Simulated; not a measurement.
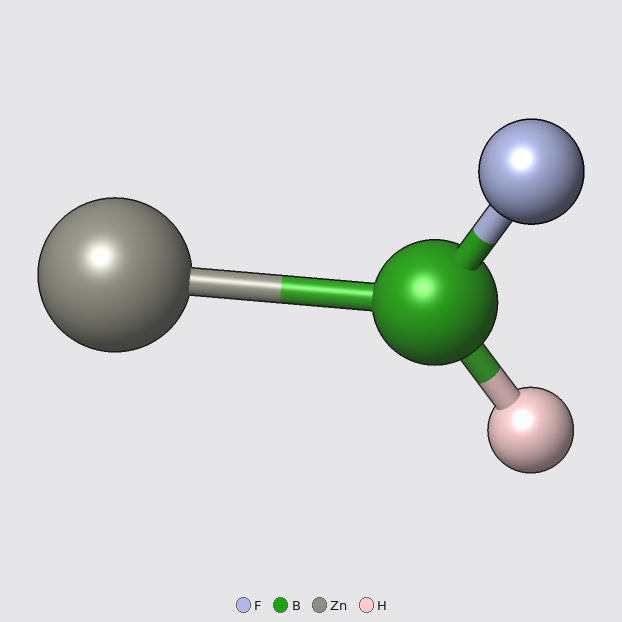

Charge 0, doublet. The computed structure is the end point of a PBE0-D4/def2-TZVP optimisation. No frequency run is at hand to confirm it as a minimum. Level of theory: UHF-CCSD(T), frozen core with 3s3p of Cu, Zn/def2-TZVPP.

**Estimate the ⟨S²⟩ of the determinant.**

0.774.

**What is the T1 diagnostic?**

0.019.

Timing: the run behind this (4 atoms in its input) needed 72 s of wall time on 2 threads of Arm Neoverse V1. The host was shared, so the time is rough. The program was a development build.
